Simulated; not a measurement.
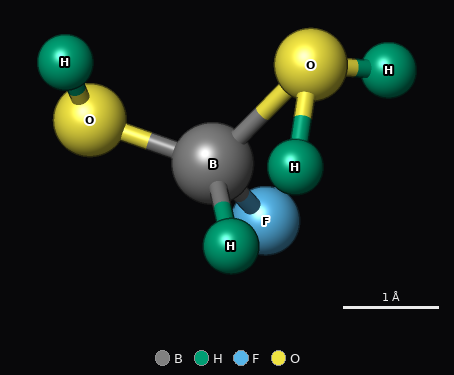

Figure 1. The structure as given in the input (ball-and-stick view, seen at a tilt). Bond lengths as drawn: B–F 1.36 Å, B–H 1.42 Å, B–O 1.38 to 1.60 Å and H–O 0.97 to 1.23 Å.

Run report: BH4O2F, molecular dynamics (part 1 of 3)

The run: molecular dynamics of BH4O2F. Method and program: RKS PBE-D4/def2-SVP.

It belongs to a series of runs on one base structure; here: dynamics from the highest image of the converged band.

### Input file
```yaml
crystal:
  periodic: [false, false, false]
  atoms:
    - { symbol: B, position_ang: [0.059458, 0.089242, 0.167966] }
    - { symbol: H, position_ang: [-0.299835, -0.538546, 1.392312] }
    - { symbol: F, position_ang: [1.400976, -0.074828, 0.011916] }
    - { symbol: O, position_ang: [-0.746303, -0.263268, -0.89092] }
    - { symbol: H, position_ang: [-1.651232, 0.07966, -0.809399] }
    - { symbol: O, position_ang: [-0.254247, 1.518376, 0.821214] }
    - { symbol: H, position_ang: [0.615171, 1.943174, 0.978502] }
    - { symbol: H, position_ang: [-0.34019, 0.53009, 1.549909] }
basis:
  gaussian: { orbitals: def2-SVP }
hamiltonian:
  xc: pbe
  dispersion: d4
md:
  timestep: 0.5
  n_steps: 200
  ensemble: nve
  temperature: 300.0
  initial_velocities: maxwell_boltzmann
  seed: 10991
```

Machine: 1 thread of Arm Neoverse V2, 24 GiB of memory available, shared host.

Run as:
```bash
dft run input.yaml --threads 1 --pin off --max-ram 2048MiB --backend cpu --events-out ev --progress --plain --runs-dir out
```

### Log
```
Engine: dft, aarch64-unknown-linux-gnu
Functional definition: PBE
  parameter kappa = 0.804
  parameter beta = 0.06672455060314922
  exchange = pbe_x(kappa = kappa, mu = beta*pi^2/3)
  correlation = pbe_c(beta = beta)
820 factors; their error is unknown
mean field evaluation 1: about -7532.8281 eV, gradient 6.7e1 eV
mean field evaluation 2: about -7507.6107 eV, gradient 1.3e2 eV
mean field evaluation 4: about -7540.3923 eV, gradient 7.7e0 eV
mean field evaluation 8: about -7540.4508 eV, gradient 1.6e-1 eV
mean field evaluation 16: about -7540.4508 eV, gradient 5.0e-5 eV
mean field -7540.45081133 eV, -277.1064562154 hartree, gradient 5.0e-5 eV, S^2 0.000000; 0 other end points of the search recorded, 0 dependent functions left out
the calculation of the forces begins
reference -7540.45083923 eV, -277.1064572404 hartree; 17, 17 occupied and 59, 59 virtual orbitals, 820 factors
md step     0: t =     0.00 fs  T =   300.0 K  F+E_penalty+E_count = -7540.54606648 eV  E_kin = 0.232668 eV  conserved = -7540.31339848 eV  (26 SCF iters)
these checks for a lower state are left out or cut short: starts, cluster_reference, orbital_swaps, neighbouring_geometries, increment
820 factors; their error is unknown
mean field -7540.44648475 eV, -277.1062972162 hartree, gradient 1.0e-5 eV, S^2 0.000000; 0 other end points of the search recorded, 0 dependent functions left out
the calculation of the forces begins
reference -7540.44651262 eV, -277.1062982406 hartree; 17, 17 occupied and 59, 59 virtual orbitals, 820 factors
md step     1: t =     0.50 fs  T =   294.1 K  F+E_penalty+E_count = -7540.54146174 eV  E_kin = 0.228098 eV  conserved = -7540.31336381 eV  (30 SCF iters, 3 dispersion substeps)
[... from here on the SCF iterations and repeated set-up lines of each step are left out, up to the last step ...]
md step     2: t =     1.00 fs  T =   277.2 K  F+E_penalty+E_count = -7540.52824377 eV  E_kin = 0.215023 eV  conserved = -7540.31322123 eV  (30 SCF iters, 3 dispersion substeps)
md step     3: t =     1.50 fs  T =   252.3 K  F+E_penalty+E_count = -7540.50872664 eV  E_kin = 0.195712 eV  conserved = -7540.31301506 eV  (31 SCF iters, 3 dispersion substeps)
md step     4: t =     2.00 fs  T =   223.6 K  F+E_penalty+E_count = -7540.48622483 eV  E_kin = 0.173425 eV  conserved = -7540.31279962 eV  (30 SCF iters, 3 dispersion substeps)
md step     5: t =     2.50 fs  T =   195.4 K  F+E_penalty+E_count = -7540.46418842 eV  E_kin = 0.151566 eV  conserved = -7540.31262276 eV  (30 SCF iters, 3 dispersion substeps)
md step     6: t =     3.00 fs  T =   171.4 K  F+E_penalty+E_count = -7540.44544307 eV  E_kin = 0.132929 eV  conserved = -7540.31251431 eV  (30 SCF iters, 3 dispersion substeps)
md step     7: t =     3.50 fs  T =   153.7 K  F+E_penalty+E_count = -7540.43172248 eV  E_kin = 0.119242 eV  conserved = -7540.31248068 eV  (31 SCF iters, 3 dispersion substeps)
md step     8: t =     4.00 fs  T =   143.2 K  F+E_penalty+E_count = -7540.42357460 eV  E_kin = 0.111069 eV  conserved = -7540.31250586 eV  (30 SCF iters, 3 dispersion substeps)
md step     9: t =     4.50 fs  T =   139.3 K  F+E_penalty+E_count = -7540.42062128 eV  E_kin = 0.108063 eV  conserved = -7540.31255862 eV  (30 SCF iters, 3 dispersion substeps)
md step    10: t =     5.00 fs  T =   141.1 K  F+E_penalty+E_count = -7540.42204697 eV  E_kin = 0.109440 eV  conserved = -7540.31260731 eV  (30 SCF iters, 3 dispersion substeps)
md step    11: t =     5.50 fs  T =   147.6 K  F+E_penalty+E_count = -7540.42708107 eV  E_kin = 0.114443 eV  conserved = -7540.31263838 eV  (31 SCF iters, 3 dispersion substeps)
md step    12: t =     6.00 fs  T =   158.0 K  F+E_penalty+E_count = -7540.43519039 eV  E_kin = 0.122523 eV  conserved = -7540.31266777 eV  (30 SCF iters, 3 dispersion substeps)
md step    13: t =     6.50 fs  T =   171.6 K  F+E_penalty+E_count = -7540.44582659 eV  E_kin = 0.133096 eV  conserved = -7540.31273082 eV  (30 SCF iters, 3 dispersion substeps)
md step    14: t =     7.00 fs  T =   187.0 K  F+E_penalty+E_count = -7540.45789714 eV  E_kin = 0.145046 eV  conserved = -7540.31285114 eV  (30 SCF iters, 3 dispersion substeps)
md step    15: t =     7.50 fs  T =   201.7 K  F+E_penalty+E_count = -7540.46942647 eV  E_kin = 0.156414 eV  conserved = -7540.31301263 eV  (30 SCF iters, 3 dispersion substeps)
md step    16: t =     8.00 fs  T =   212.3 K  F+E_penalty+E_count = -7540.47782004 eV  E_kin = 0.164660 eV  conserved = -7540.31315965 eV  (30 SCF iters, 3 dispersion substeps)
md step    17: t =     8.50 fs  T =   216.0 K  F+E_penalty+E_count = -7540.48071379 eV  E_kin = 0.167484 eV  conserved = -7540.31322961 eV  (26 SCF iters, 3 dispersion substeps)
md step    18: t =     9.00 fs  T =   211.1 K  F+E_penalty+E_count = -7540.47693495 eV  E_kin = 0.163746 eV  conserved = -7540.31318892 eV  (30 SCF iters, 3 dispersion substeps)
md step    19: t =     9.50 fs  T =   198.5 K  F+E_penalty+E_count = -7540.46703013 eV  E_kin = 0.153982 eV  conserved = -7540.31304801 eV  (30 SCF iters, 3 dispersion substeps)
md step    20: t =    10.00 fs  T =   180.9 K  F+E_penalty+E_count = -7540.45311908 eV  E_kin = 0.140268 eV  conserved = -7540.31285119 eV  (30 SCF iters, 3 dispersion substeps)
md step    21: t =    10.50 fs  T =   161.9 K  F+E_penalty+E_count = -7540.43821321 eV  E_kin = 0.125559 eV  conserved = -7540.31265467 eV  (31 SCF iters, 3 dispersion substeps)
md step    22: t =    11.00 fs  T =   145.5 K  F+E_penalty+E_count = -7540.42534086 eV  E_kin = 0.112836 eV  conserved = -7540.31250484 eV  (31 SCF iters, 3 dispersion substeps)
md step    23: t =    11.50 fs  T =   134.6 K  F+E_penalty+E_count = -7540.41681970 eV  E_kin = 0.104394 eV  conserved = -7540.31242529 eV  (30 SCF iters, 3 dispersion substeps)
md step    24: t =    12.00 fs  T =   130.8 K  F+E_penalty+E_count = -7540.41389054 eV  E_kin = 0.101478 eV  conserved = -7540.31241218 eV  (31 SCF iters, 3 dispersion substeps)
md step    25: t =    12.50 fs  T =   134.5 K  F+E_penalty+E_count = -7540.41678318 eV  E_kin = 0.104345 eV  conserved = -7540.31243825 eV  (31 SCF iters, 3 dispersion substeps)
md step    26: t =    13.00 fs  T =   145.3 K  F+E_penalty+E_count = -7540.42514862 eV  E_kin = 0.112684 eV  conserved = -7540.31246464 eV  (31 SCF iters, 3 dispersion substeps)
md step    27: t =    13.50 fs  T =   162.7 K  F+E_penalty+E_count = -7540.43866534 eV  E_kin = 0.126206 eV  conserved = -7540.31245942 eV  (29 SCF iters, 3 dispersion substeps)
md step    28: t =    14.00 fs  T =   187.1 K  F+E_penalty+E_count = -7540.45752185 eV  E_kin = 0.145102 eV  conserved = -7540.31242030 eV  (30 SCF iters, 3 dispersion substeps)
md step    29: t =    14.50 fs  T =   219.3 K  F+E_penalty+E_count = -7540.48243987 eV  E_kin = 0.170050 eV  conserved = -7540.31238945 eV  (30 SCF iters, 3 dispersion substeps)
md step    30: t =    15.00 fs  T =   259.9 K  F+E_penalty+E_count = -7540.51403082 eV  E_kin = 0.201581 eV  conserved = -7540.31244957 eV  (29 SCF iters, 3 dispersion substeps)
md step    31: t =    15.50 fs  T =   308.0 K  F+E_penalty+E_count = -7540.55158850 eV  E_kin = 0.238898 eV  conserved = -7540.31269088 eV  (30 SCF iters, 3 dispersion substeps)
md step    32: t =    16.00 fs  T =   359.3 K  F+E_penalty+E_count = -7540.59182799 eV  E_kin = 0.278666 eV  conserved = -7540.31316218 eV  (28 SCF iters, 3 dispersion substeps)
md step    33: t =    16.50 fs  T =   405.5 K  F+E_penalty+E_count = -7540.62831828 eV  E_kin = 0.314496 eV  conserved = -7540.31382258 eV  (29 SCF iters, 3 dispersion substeps)
md step    34: t =    17.00 fs  T =   435.6 K  F+E_penalty+E_count = -7540.65233826 eV  E_kin = 0.337842 eV  conserved = -7540.31449649 eV  (29 SCF iters, 3 dispersion substeps)
md step    35: t =    17.50 fs  T =   439.6 K  F+E_penalty+E_count = -7540.65576020 eV  E_kin = 0.340913 eV  conserved = -7540.31484745 eV  (26 SCF iters, 3 dispersion substeps)
md step    36: t =    18.00 fs  T =   414.7 K  F+E_penalty+E_count = -7540.63612566 eV  E_kin = 0.321660 eV  conserved = -7540.31446526 eV  (28 SCF iters, 3 dispersion substeps)
md step    37: t =    18.50 fs  T =   372.6 K  F+E_penalty+E_count = -7540.60223125 eV  E_kin = 0.289011 eV  conserved = -7540.31322028 eV  (28 SCF iters, 3 dispersion substeps)
md step    38: t =    19.00 fs  T =   339.4 K  F+E_penalty+E_count = -7540.57493131 eV  E_kin = 0.263198 eV  conserved = -7540.31173348 eV  (27 SCF iters, 3 dispersion substeps)
md step    39: t =    19.50 fs  T =   343.0 K  F+E_penalty+E_count = -7540.57721153 eV  E_kin = 0.266028 eV  conserved = -7540.31118360 eV  (28 SCF iters, 3 dispersion substeps)
md step    40: t =    20.00 fs  T =   393.5 K  F+E_penalty+E_count = -7540.61732288 eV  E_kin = 0.305187 eV  conserved = -7540.31213540 eV  (28 SCF iters, 3 dispersion substeps)
md step    41: t =    20.50 fs  T =   473.6 K  F+E_penalty+E_count = -7540.68115059 eV  E_kin = 0.367324 eV  conserved = -7540.31382631 eV  (27 SCF iters, 3 dispersion substeps)
md step    42: t =    21.00 fs  T =   551.9 K  F+E_penalty+E_count = -7540.74308141 eV  E_kin = 0.428039 eV  conserved = -7540.31504262 eV  (27 SCF iters, 3 dispersion substeps)
md step    43: t =    21.50 fs  T =   603.9 K  F+E_penalty+E_count = -7540.78364705 eV  E_kin = 0.468389 eV  conserved = -7540.31525761 eV  (27 SCF iters, 3 dispersion substeps)
md step    44: t =    22.00 fs  T =   623.2 K  F+E_penalty+E_count = -7540.79805984 eV  E_kin = 0.483355 eV  conserved = -7540.31470532 eV  (27 SCF iters, 3 dispersion substeps)
md step    45: t =    22.50 fs  T =   618.6 K  F+E_penalty+E_count = -7540.79359197 eV  E_kin = 0.479739 eV  conserved = -7540.31385307 eV  (27 SCF iters, 3 dispersion substeps)
md step    46: t =    23.00 fs  T =   605.7 K  F+E_penalty+E_count = -7540.78281901 eV  E_kin = 0.469770 eV  conserved = -7540.31304885 eV  (27 SCF iters, 3 dispersion substeps)
md step    47: t =    23.50 fs  T =   600.4 K  F+E_penalty+E_count = -7540.77812245 eV  E_kin = 0.465655 eV  conserved = -7540.31246773 eV  (27 SCF iters, 3 dispersion substeps)
md step    48: t =    24.00 fs  T =   614.4 K  F+E_penalty+E_count = -7540.78865799 eV  E_kin = 0.476482 eV  conserved = -7540.31217648 eV  (27 SCF iters, 3 dispersion substeps)
md step    49: t =    24.50 fs  T =   653.5 K  F+E_penalty+E_count = -7540.81904397 eV  E_kin = 0.506851 eV  conserved = -7540.31219322 eV  (28 SCF iters, 3 dispersion substeps)
md step    50: t =    25.00 fs  T =   717.4 K  F+E_penalty+E_count = -7540.86893279 eV  E_kin = 0.556416 eV  conserved = -7540.31251713 eV  (27 SCF iters, 3 dispersion substeps)
md step    51: t =    25.50 fs  T =   799.3 K  F+E_penalty+E_count = -7540.93300970 eV  E_kin = 0.619869 eV  conserved = -7540.31314075 eV  (27 SCF iters, 3 dispersion substeps)
md step    52: t =    26.00 fs  T =   886.1 K  F+E_penalty+E_count = -7541.00123719 eV  E_kin = 0.687200 eV  conserved = -7540.31403695 eV  (28 SCF iters, 3 dispersion substeps)
md step    53: t =    26.50 fs  T =   960.0 K  F+E_penalty+E_count = -7541.05958845 eV  E_kin = 0.744505 eV  conserved = -7540.31508334 eV  (28 SCF iters, 3 dispersion substeps)
md step    54: t =    27.00 fs  T =  1001.2 K  F+E_penalty+E_count = -7541.09240767 eV  E_kin = 0.776485 eV  conserved = -7540.31592220 eV  (26 SCF iters, 3 dispersion substeps)
md step    55: t =    27.50 fs  T =   995.9 K  F+E_penalty+E_count = -7541.08828225 eV  E_kin = 0.772382 eV  conserved = -7540.31590011 eV  (27 SCF iters, 3 dispersion substeps)
md step    56: t =    28.00 fs  T =   948.0 K  F+E_penalty+E_count = -7541.04969675 eV  E_kin = 0.735251 eV  conserved = -7540.31444617 eV  (27 SCF iters, 3 dispersion substeps)
md step    57: t =    28.50 fs  T =   887.4 K  F+E_penalty+E_count = -7541.00022646 eV  E_kin = 0.688208 eV  conserved = -7540.31201849 eV  (27 SCF iters, 3 dispersion substeps)
md step    58: t =    29.00 fs  T =   858.5 K  F+E_penalty+E_count = -7540.97625929 eV  E_kin = 0.665792 eV  conserved = -7540.31046769 eV  (27 SCF iters, 3 dispersion substeps)
md step    59: t =    29.50 fs  T =   888.3 K  F+E_penalty+E_count = -7541.00023199 eV  E_kin = 0.688929 eV  conserved = -7540.31130326 eV  (27 SCF iters, 3 dispersion substeps)
md step    60: t =    30.00 fs  T =   962.2 K  F+E_penalty+E_count = -7541.05993136 eV  E_kin = 0.746207 eV  conserved = -7540.31372441 eV  (27 SCF iters, 3 dispersion substeps)
md step    61: t =    30.50 fs  T =  1036.5 K  F+E_penalty+E_count = -7541.11952743 eV  E_kin = 0.803853 eV  conserved = -7540.31567467 eV  (27 SCF iters, 3 dispersion substeps)
md step    62: t =    31.00 fs  T =  1073.5 K  F+E_penalty+E_count = -7541.14866436 eV  E_kin = 0.832540 eV  conserved = -7540.31612393 eV  (27 SCF iters, 3 dispersion substeps)
md step    63: t =    31.50 fs  T =  1061.5 K  F+E_penalty+E_count = -7541.13864425 eV  E_kin = 0.823235 eV  conserved = -7540.31540893 eV  (25 SCF iters, 3 dispersion substeps)
md step    64: t =    32.00 fs  T =  1011.8 K  F+E_penalty+E_count = -7541.09897295 eV  E_kin = 0.784697 eV  conserved = -7540.31427613 eV  (26 SCF iters, 3 dispersion substeps)
md step    65: t =    32.50 fs  T =   945.7 K  F+E_penalty+E_count = -7541.04665489 eV  E_kin = 0.733411 eV  conserved = -7540.31324426 eV  (26 SCF iters, 3 dispersion substeps)
md step    66: t =    33.00 fs  T =   883.8 K  F+E_penalty+E_count = -7540.99798985 eV  E_kin = 0.685468 eV  conserved = -7540.31252203 eV  (26 SCF iters, 3 dispersion substeps)
md step    67: t =    33.50 fs  T =   841.6 K  F+E_penalty+E_count = -7540.96483766 eV  E_kin = 0.652702 eV  conserved = -7540.31213518 eV  (26 SCF iters, 3 dispersion substeps)
md step    68: t =    34.00 fs  T =   827.4 K  F+E_penalty+E_count = -7540.95379106 eV  E_kin = 0.641733 eV  conserved = -7540.31205778 eV  (26 SCF iters, 3 dispersion substeps)
md step    69: t =    34.50 fs  T =   843.3 K  F+E_penalty+E_count = -7540.96632821 eV  E_kin = 0.654029 eV  conserved = -7540.31229910 eV  (26 SCF iters, 3 dispersion substeps)
md step    70: t =    35.00 fs  T =   884.2 K  F+E_penalty+E_count = -7540.99864880 eV  E_kin = 0.685732 eV  conserved = -7540.31291665 eV  (26 SCF iters, 3 dispersion substeps)
md step    71: t =    35.50 fs  T =   937.6 K  F+E_penalty+E_count = -7541.04104595 eV  E_kin = 0.727127 eV  conserved = -7540.31391900 eV  (26 SCF iters, 3 dispersion substeps)
md step    72: t =    36.00 fs  T =   984.1 K  F+E_penalty+E_count = -7541.07830109 eV  E_kin = 0.763235 eV  conserved = -7540.31506582 eV  (26 SCF iters, 3 dispersion substeps)
md step    73: t =    36.50 fs  T =  1003.4 K  F+E_penalty+E_count = -7541.09393609 eV  E_kin = 0.778224 eV  conserved = -7540.31571172 eV  (26 SCF iters, 3 dispersion substeps)
md step    74: t =    37.00 fs  T =   986.4 K  F+E_penalty+E_count = -7541.08006895 eV  E_kin = 0.765008 eV  conserved = -7540.31506100 eV  (25 SCF iters, 3 dispersion substeps)
md step    75: t =    37.50 fs  T =   948.0 K  F+E_penalty+E_count = -7541.04830520 eV  E_kin = 0.735201 eV  conserved = -7540.31310456 eV  (26 SCF iters, 3 dispersion substeps)
md step    76: t =    38.00 fs  T =   924.3 K  F+E_penalty+E_count = -7541.02823709 eV  E_kin = 0.716867 eV  conserved = -7540.31136974 eV  (26 SCF iters, 3 dispersion substeps)
md step    77: t =    38.50 fs  T =   945.4 K  F+E_penalty+E_count = -7541.04487926 eV  E_kin = 0.733225 eV  conserved = -7540.31165409 eV  (26 SCF iters, 3 dispersion substeps)
md step    78: t =    39.00 fs  T =  1005.8 K  F+E_penalty+E_count = -7541.09379587 eV  E_kin = 0.780085 eV  conserved = -7540.31371068 eV  (26 SCF iters, 3 dispersion substeps)
md step    79: t =    39.50 fs  T =  1068.7 K  F+E_penalty+E_count = -7541.14444695 eV  E_kin = 0.828847 eV  conserved = -7540.31560004 eV  (26 SCF iters, 3 dispersion substeps)
md step    80: t =    40.00 fs  T =  1097.6 K  F+E_penalty+E_count = -7541.16729701 eV  E_kin = 0.851236 eV  conserved = -7540.31606070 eV  (26 SCF iters, 3 dispersion substeps)
md step    81: t =    40.50 fs  T =  1080.2 K  F+E_penalty+E_count = -7541.15305459 eV  E_kin = 0.837776 eV  conserved = -7540.31527821 eV  (26 SCF iters, 3 dispersion substeps)
md step    82: t =    41.00 fs  T =  1028.4 K  F+E_penalty+E_count = -7541.11158518 eV  E_kin = 0.797576 eV  conserved = -7540.31400913 eV  (26 SCF iters, 3 dispersion substeps)
md step    83: t =    41.50 fs  T =   965.1 K  F+E_penalty+E_count = -7541.06130719 eV  E_kin = 0.748473 eV  conserved = -7540.31283454 eV  (26 SCF iters, 3 dispersion substeps)
md step    84: t =    42.00 fs  T =   913.1 K  F+E_penalty+E_count = -7541.02015273 eV  E_kin = 0.708131 eV  conserved = -7540.31202151 eV  (26 SCF iters, 3 dispersion substeps)
md step    85: t =    42.50 fs  T =   888.8 K  F+E_penalty+E_count = -7541.00095855 eV  E_kin = 0.689317 eV  conserved = -7540.31164140 eV  (26 SCF iters, 3 dispersion substeps)
md step    86: t =    43.00 fs  T =   900.3 K  F+E_penalty+E_count = -7541.00994032 eV  E_kin = 0.698249 eV  conserved = -7540.31169136 eV  (26 SCF iters, 3 dispersion substeps)
md step    87: t =    43.50 fs  T =   946.8 K  F+E_penalty+E_count = -7541.04649946 eV  E_kin = 0.734336 eV  conserved = -7540.31216304 eV  (26 SCF iters, 3 dispersion substeps)
md step    88: t =    44.00 fs  T =  1019.0 K  F+E_penalty+E_count = -7541.10331637 eV  E_kin = 0.790260 eV  conserved = -7540.31305610 eV  (26 SCF iters, 3 dispersion substeps)
md step    89: t =    44.50 fs  T =  1098.9 K  F+E_penalty+E_count = -7541.16656373 eV  E_kin = 0.852246 eV  conserved = -7540.31431771 eV  (26 SCF iters, 3 dispersion substeps)
md step    90: t =    45.00 fs  T =  1162.4 K  F+E_penalty+E_count = -7541.21718501 eV  E_kin = 0.901484 eV  conserved = -7540.31570120 eV  (26 SCF iters, 3 dispersion substeps)
md step    91: t =    45.50 fs  T =  1184.5 K  F+E_penalty+E_count = -7541.23529566 eV  E_kin = 0.918681 eV  conserved = -7540.31661446 eV  (27 SCF iters, 3 dispersion substeps)
md step    92: t =    46.00 fs  T =  1151.8 K  F+E_penalty+E_count = -7541.20953499 eV  E_kin = 0.893304 eV  conserved = -7540.31623093 eV  (27 SCF iters, 3 dispersion substeps)
md step    93: t =    46.50 fs  T =  1076.1 K  F+E_penalty+E_count = -7541.14881539 eV  E_kin = 0.834571 eV  conserved = -7540.31424481 eV  (27 SCF iters, 3 dispersion substeps)
md step    94: t =    47.00 fs  T =   997.0 K  F+E_penalty+E_count = -7541.08506226 eV  E_kin = 0.773213 eV  conserved = -7540.31184888 eV  (25 SCF iters, 3 dispersion substeps)
md step    95: t =    47.50 fs  T =   958.5 K  F+E_penalty+E_count = -7541.05450670 eV  E_kin = 0.743382 eV  conserved = -7540.31112486 eV  (26 SCF iters, 3 dispersion substeps)
md step    96: t =    48.00 fs  T =   974.1 K  F+E_penalty+E_count = -7541.06808126 eV  E_kin = 0.755476 eV  conserved = -7540.31260575 eV  (26 SCF iters, 3 dispersion substeps)
md step    97: t =    48.50 fs  T =  1017.7 K  F+E_penalty+E_count = -7541.10391987 eV  E_kin = 0.789285 eV  conserved = -7540.31463442 eV  (26 SCF iters, 3 dispersion substeps)
md step    98: t =    49.00 fs  T =  1050.6 K  F+E_penalty+E_count = -7541.13038691 eV  E_kin = 0.814789 eV  conserved = -7540.31559785 eV  (26 SCF iters, 3 dispersion substeps)
md step    99: t =    49.50 fs  T =  1050.6 K  F+E_penalty+E_count = -7541.13012277 eV  E_kin = 0.814784 eV  conserved = -7540.31533840 eV  (26 SCF iters, 3 dispersion substeps)
md step   100: t =    50.00 fs  T =  1018.3 K  F+E_penalty+E_count = -7541.10425574 eV  E_kin = 0.789754 eV  conserved = -7540.31450200 eV  (26 SCF iters, 3 dispersion substeps)
md step   101: t =    50.50 fs  T =   967.4 K  F+E_penalty+E_count = -7541.06388067 eV  E_kin = 0.750241 eV  conserved = -7540.31363973 eV  (26 SCF iters, 3 dispersion substeps)
md step   102: t =    51.00 fs  T =   913.7 K  F+E_penalty+E_count = -7541.02163547 eV  E_kin = 0.708656 eV  conserved = -7540.31297987 eV  (26 SCF iters, 3 dispersion substeps)
md step   103: t =    51.50 fs  T =   870.4 K  F+E_penalty+E_count = -7540.98764413 eV  E_kin = 0.675077 eV  conserved = -7540.31256706 eV  (26 SCF iters, 3 dispersion substeps)
```

Run time: the PBE-D4/def2-SVP dynamics run behind this (8 atoms in its input) needed 4.5 min on one thread of Arm Neoverse V2. The machine was shared with other jobs. The program was a development build.
